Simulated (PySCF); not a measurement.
# 1-pentyne: a tour of settings, part 2 of 2

PySCF 2.14.0. Atoms count from 0. The steps go on from the part before.

### Step 6. J couplings: revPBE/cc-pVDZ

The job: settings as JSON, then the geometry in Å.

```
{"job": {"kind": "j", "xc": "revPBE", "basis": "cc-pVDZ", "scf": {"aux": "def2-universal-jkfit"}}, "charge": 0, "multiplicity": 1}
C      2.977140     0.042218    -0.350380
C      1.811414    -0.217745    -0.420729
C      0.395025    -0.512289    -0.488577
C     -0.418599     0.423455     0.412062
C     -1.906652     0.106284     0.336193
H      4.001724     0.259491    -0.297434
H      0.060628    -0.408158    -1.525514
H      0.234118    -1.550725    -0.182700
H     -0.071579     0.321219     1.442900
H     -0.245246     1.457389     0.105039
H     -2.097048    -0.917314     0.653309
H     -2.473302     0.774441     0.980583
H     -2.272010     0.222221    -0.682479
```

Method: revPBE/cc-pVDZ indirect spin-spin coupling, non-relativistic, gas phase.

Output:

```text
final grid: 99016 points
cycle   1  E = -195.1450119257  dE =  3.508e-01  |g| = 5.117e-01  |ddm| = 7.363e+00
cycle   2  E = -195.0983323003  dE =  4.668e-02  |g| = 6.599e-01  |ddm| = 2.508e+00
cycle   3  E = -195.2231907782  dE = -1.249e-01  |g| = 6.934e-02  |ddm| = 1.331e+00
cycle   4  E = -195.2242864274  dE = -1.096e-03  |g| = 2.543e-02  |ddm| = 1.504e-01
cycle   5  E = -195.2243809823  dE = -9.455e-05  |g| = 1.862e-02  |ddm| = 5.785e-02
cycle   6  E = -195.2244690197  dE = -8.804e-05  |g| = 3.778e-03  |ddm| = 2.495e-02
cycle   7  E = -195.2244726531  dE = -3.633e-06  |g| = 6.043e-04  |ddm| = 5.764e-03
cycle   8  E = -195.2244727334  dE = -8.031e-08  |g| = 2.182e-04  |ddm| = 1.351e-03
cycle   9  E = -195.2244727455  dE = -1.213e-08  |g| = 3.609e-05  |ddm| = 4.065e-04
cycle  10  E = -195.2244727459  dE = -3.761e-10  |g| = 6.995e-06  |ddm| = 6.926e-05
converged SCF energy = -195.2244727459

Indirect spin-spin couplings (Hz)
  i      j    bonds     total        FC       PSO       DSO        SD
  0 C    1 C    1    130.786   126.899     3.784     0.104         -
  0 C    2 C    2      3.133     3.484    -0.207    -0.144         -
  0 C    3 C    3      2.694     2.798    -0.046    -0.059         -
  0 C    4 C    4      0.187     0.163     0.090    -0.065         -
  0 C    5 H    1    206.716   207.021    -0.841     0.536         -
  0 C    6 H    3      4.005     3.953     0.501    -0.449         -
  0 C    7 H    3      4.007     3.954     0.502    -0.449         -
  0 C    8 H    4     -0.277    -0.167     0.024    -0.134         -
  0 C    9 H    4     -0.278    -0.167     0.024    -0.135         -
  0 C   11 H    5      0.456     0.497     0.195    -0.236         -
  1 C    2 C    1     76.811    78.147    -1.560     0.224         -
  1 C    3 C    2     -2.534    -2.494    -0.070     0.030         -
  1 C    4 C    3      7.667     7.683     0.040    -0.056         -
  1 C    5 H    2     22.620    19.697     4.146    -1.223         -
  1 C    6 H    2     -8.335    -8.204    -0.036    -0.095         -
  1 C    7 H    2     -8.335    -8.204    -0.037    -0.094         -
  1 C    8 H    3      2.056     1.958    -0.007     0.105         -
  1 C    9 H    3      2.043     1.945    -0.007     0.104         -
  1 C   10 H    4     -0.337    -0.310     0.160    -0.188         -
  1 C   11 H    4      1.537     1.584     0.213    -0.260         -
  1 C   12 H    4     -0.339    -0.312     0.161    -0.188         -
  2 C    3 C    1     49.458    49.489    -0.239     0.208         -
  2 C    4 C    2      2.730     2.869    -0.145     0.006         -
  2 C    5 H    3      2.871     2.997     0.374    -0.499         -
  2 C    6 H    1    147.655   146.120     0.643     0.891         -
  2 C    7 H    1    147.699   146.165     0.643     0.891         -
  2 C    8 H    2     -1.614    -1.627     0.133    -0.120         -
  2 C    9 H    2     -1.614    -1.627     0.133    -0.120         -
  2 C   10 H    3      1.376     1.331     0.015     0.031         -
  2 C   11 H    3      9.298     9.434     0.287    -0.424         -
  2 C   12 H    3      1.351     1.306     0.016     0.029         -
  3 C    4 C    1     47.067    47.176    -0.279     0.170         -
  3 C    5 H    4     -1.710    -1.589     0.139    -0.261         -
  3 C    6 H    2     -2.657    -2.707     0.183    -0.133         -
  3 C    7 H    2     -2.650    -2.700     0.184    -0.134         -
  3 C    8 H    1    135.685   134.287     0.541     0.856         -
  3 C    9 H    1    135.692   134.294     0.541     0.856         -
  3 C   10 H    2     -1.926    -1.918     0.191    -0.199         -
  3 C   11 H    2     -0.786    -0.778     0.205    -0.214         -
  3 C   12 H    2     -1.921    -1.913     0.191    -0.199         -
  4 C    6 H    3      1.551     1.524     0.030    -0.002         -
  4 C    7 H    3      1.561     1.533     0.029    -0.002         -
  4 C    8 H    2     -1.800    -1.751     0.173    -0.223         -
  4 C    9 H    2     -1.798    -1.749     0.174    -0.223         -
  4 C   10 H    1    130.851   129.324     0.882     0.645         -
  4 C   11 H    1    127.170   125.643     0.912     0.615         -
  4 C   12 H    1    130.862   129.335     0.882     0.645         -
  5 H    6 H    4     -2.934    -2.399     1.058    -1.593         -
  5 H    7 H    4     -2.932    -2.397     1.058    -1.593         -
  5 H    8 H    5     -0.219     0.106     0.448    -0.773         -
  5 H    9 H    5     -0.219     0.106     0.448    -0.773         -
  5 H   10 H    6     -0.279    -0.010     0.571    -0.839         -
  5 H   11 H    6     -0.263    -0.010     0.558    -0.811         -
  5 H   12 H    6     -0.279    -0.011     0.571    -0.839         -
  6 H    7 H    2    -12.425   -12.053     1.794    -2.167         -
  6 H    8 H    3      8.235     9.143     1.927    -2.835         -
  6 H    9 H    3      1.962     1.988     0.382    -0.409         -
  6 H   10 H    4     -0.233    -0.108     0.439    -0.564         -
  6 H   11 H    4     -0.629    -0.184     1.102    -1.547         -
  6 H   12 H    4      0.293    -0.115    -0.855     1.263         -
  7 H    8 H    3      1.945     1.974     0.386    -0.414         -
  7 H    9 H    3      8.229     9.137     1.927    -2.836         -
  7 H   10 H    4      0.291    -0.119    -0.860     1.270         -
  7 H   11 H    4     -0.627    -0.182     1.100    -1.545         -
  7 H   12 H    4     -0.233    -0.107     0.441    -0.567         -
  8 H    9 H    2    -10.960   -10.547     1.738    -2.151         -
  8 H   10 H    3      1.922     2.032     0.461    -0.571         -
  8 H   11 H    3      1.794     1.907     0.433    -0.547         -
  8 H   12 H    3      9.068    10.020     1.951    -2.903         -
  9 H   10 H    3      9.071    10.023     1.951    -2.903         -
  9 H   11 H    3      1.764     1.881     0.438    -0.555         -
  9 H   12 H    3      1.953     2.060     0.458    -0.565         -
 10 H   11 H    2    -10.886   -10.341     2.170    -2.715         -
 10 H   12 H    2    -10.358    -9.850     2.125    -2.633         -
 11 H   12 H    2    -10.883   -10.337     2.170    -2.716         -
```

Run time: 9.3 s. Hardware: 1 thread of Arm Neoverse V1, shared host; peak memory 0.48 GiB.

The basis is not made for couplings: without tight functions at the nuclei these values are rough.

Couplings of 1 Hz or more, nine at most for each number of bonds, with means over like pairs (isotopes 13C, 1H):

```tsv
pair	bonds	J (Hz)	Fermi contact (Hz)	dihedral (°)
C0–H5	1	206.7	207.0	–
C2–H6	1	147.7	146.1	–
C3–H8	1	135.7	134.3	–
C0–C1	1	130.8	126.9	–
C4–H10	1	129.6	128.1	–
C1–C2	1	76.8	78.1	–
C2–C3	1	49.5	49.5	–
C3–C4	1	47.1	47.2	–
C1–H5	2	22.6	19.7	–
H6–H7	2	-12.4	-12.1	–
H8–H9	2	-11.0	-10.5	–
H10–H11	2	-10.7	-10.2	–
C1–H6	2	-8.3	-8.2	–
C0–C2	2	3.1	3.5	–
C2–C4	2	2.7	2.9	–
C3–H6	2	-2.7	-2.7	–
C1–C3	2	-2.5	-2.5	–
H6–H8	3	8.2	9.1	-179
C1–C4	3	7.7	7.7	-180
H8–H10	3	4.3	4.7	–
C2–H10	3	4.0	4.0	–
C0–H6	3	4.0	4.0	–
C2–H5	3	2.9	3.0	–
C0–C3	3	2.7	2.8	–
C1–H8	3	2.0	2.0	-59
H6–H9	3	2.0	2.0	-62
H5–H6	4	-2.9	-2.4	–
C3–H5	4	-1.7	-1.6	–
```

Where two rows join the same classes of atoms, they are the two kinds of pair (J and J′ of an AA′XX′ pattern), each a mean over its own pairs alone.

The spin-dipole term was not solved, so all couplings lack that part.

Shifts (PBE0/pcSseg-1, scaled to CDCl3) and these couplings together give the proton spectrum at 300 MHz below.

1H NMR δ 2.12 (td, J = 4.0, 2.9 Hz, 2H), 1.67 (sext, J = 4.2 Hz, 2H), 1.37 (t, J = 2.9 Hz, 1H), 1.05 (t, J = 4.3 Hz, 3H). The letters are first-order; like nuclei with unlike couplings give more lines.

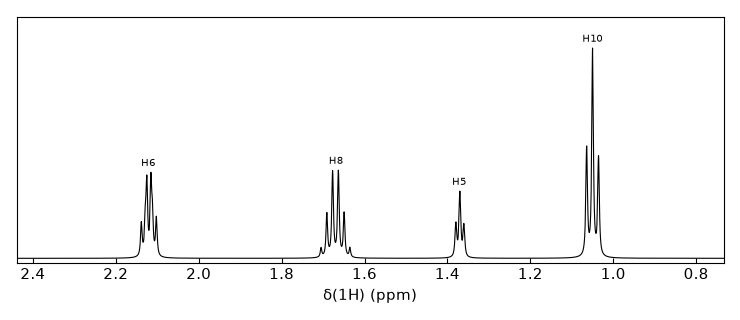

Simulated proton spectrum at 300 MHz, by exact diagonalisation of each spin system; lines 1.2 Hz wide, exchangeable protons uncoupled.

### Step 7. Run by run: NMR shifts

Shifts (ppm) of some atoms, chosen among heavy atoms and hydrogens apart, means over like atoms, with basis size and wall time:

```tsv
run	C1	C0	C3	C2	C4	H6	H8	functions	time
PBE0/pcSseg-1	89.2	74.2	28.6	23.6	17.1	2.14	1.66	125	9.6 s
PBE0/aug-cc-pVDZ	82.8	65.2	29.0	23.8	16.2	2.31	1.85	187	16 s
```

### Step 8. Results

What follows sums up all 2 parts.

```
                                                              quantity                                            value
                                13C shifts against TMS (PBE0/pcSseg-1)                 89.2, 74.2, 28.6, 23.6, 17.1 ppm
1H shifts against TMS (PBE0/pcSseg-1, means over atoms taken as alike)                       2.14, 1.66, 1.34, 1.00 ppm
                                       lowest singlet (PBE0/def2-SVPD)                      6.76 eV (183 nm), f = 0.000
                              brightest single state of those computed                      state 6, 8.04 eV, f = 0.033
                                                        lowest triplet                                          5.47 eV
                        largest coupling of the table (revPBE/cc-pVDZ)                          1J(C,H) C0–H5, 206.7 Hz
                                              range of the shift of C0                                 65.2 to 74.2 ppm
                                         property runs in this session  5, of which 0 failed and 1 gave unsound results
```

What this shows: Single values in the summary come from the first run of each kind that ended normally (PBE0/pcSseg-1; PBE0/def2-SVPD; revPBE/cc-pVDZ), which need not be the best level. At PBE0/pcSseg-1: The largest span, 303 ppm, is at C1, where the paramagnetic term is -162 ppm. The first singlet state (HOMO→LUMO+1 0.34, HOMO−1→LUMO+3 0.21) lies at 6.76 eV and is dark; of the 6 states computed, the strongest absorption comes from states 4 to 5 together at 7.41 eV (the last state computed is bright too, and its partners may lie past the list). The lowest triplet lies 1.29 eV below the lowest singlet (triplets in Tamm-Dancoff, singlets in full TDDFT). States above −ε(HOMO) lie where TDDFT describes them poorly and they hang on the basis; the brightest is among them. Of the pairs tabulated at revPBE/cc-pVDZ, C0–H5 couples most strongly (206.7 Hz; Fermi contact 207.0 Hz). Couplings across rotatable bonds belong to this one conformer; where others are populated, the observed values are averages, and the simulated multiplets take (2 J gauche + J anti)/3 across rotating chain bonds. Across the 2 runs the shift of C0 moves most, between 65.2 (PBE0/aug-cc-pVDZ) and 74.2 ppm (PBE0/pcSseg-1). Couplings from bases without tight functions are rough.
